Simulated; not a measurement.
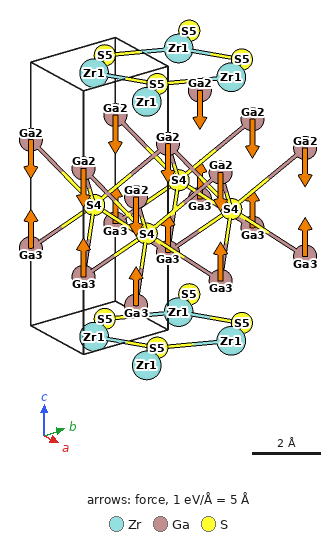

Starting geometry of crystalline ZrGa2S2 (a generated structure, set up in P-6m2) with the computed forces as orange arrows. A ball-and-stick model of the cell of the calculation, repeated 2 × 2 × 1 with one cell outlined, seen slightly off an axis.

These are results of DFT PBE, scalar-relativistic, plane waves, PAW, not measurements.

The input:
```yaml
crystal:
  lattice:
    - [4.10335115, 0.0, 0.0]
    - [-2.05167557, 3.55360633, 0.0]
    - [0.0, 0.0, 8.02399855]
  atoms:
    - { symbol: Zr, position: [0.66666667, 0.33333333, 0.0] }
    - { symbol: Ga, position: [0.0, 0.0, 0.70553398] }
    - { symbol: Ga, position: [0.0, 0.0, 0.29446602] }
    - { symbol: S, position: [0.66666667, 0.33333333, 0.5] }
    - { symbol: S, position: [0.33333333, 0.66666667, 0.0] }
basis:
  ecutwfc: 420
kpoints:
  mp_grid: { grid: [12, 12, 6] }
hamiltonian:
  xc: pbe
scf:
  occupations: { method: gaussian, width: 0.1 }
output:
  forces: true
  stress: true
  eigenvalues: true
relax:
  adjacent_minimum: "off"
  f_tol: 0.01
  max_steps: 80
  cell: { stress_tol: 0.05 }
```

Launched with:
```bash
dft run input.yaml --threads 1 --pin off --max-ram 2560MiB --backend cpu --events-out ev --progress --plain --runs-dir out
```

Is this structure relaxed? If not, where do the atoms go?

Answer. It isn't relaxed: the largest force vector, on Ga atoms, is 0.24 eV/Å. Measured relative to the changing cell, the final displacements run against the starting forces (cosine between the two patterns −1.00). The energy falls by 212 meV per atom in 11 accepted moves (14 points after the start). The largest force component goes from 0.24 to 0.0041 eV/Å. The pressure goes from 0.48 to 0.01 GPa. The line search rejected the trial step at point 8 of the run, counted from 0. The SCF was repeated twice at an unchanged geometry on a basis and grid sized afresh for the cell, which shifted the energy by 1.6 meV per atom at most. The largest moves relative to the cell, 0.100 Å, are those of Ga2 and Ga3. Ga3 goes along −c. Zr and S stay in place. Cell: a = b 4.103 → 4.615 Å (+12.5 %), c 8.024 → 5.403 Å (−32.7 %). Volume −14.8 %. Some distances before and after: Zr1–S4 4.012 → 2.701 Å, Ga2–Ga3 3.298 → 2.421 Å, Zr1–S5 2.369 → 2.664 Å, Ga2–S4 2.887 → 2.926 Å. New near contacts form: Ga2–Ga3 (3.30 → 2.42 Å), Zr1–S4 (4.01 → 2.70 Å). The space group stays P-6m2 (No. 187). The run took 7.3 min on 1 thread of Arm Neoverse V2, with other jobs on the host, peak memory 0.52 GiB.
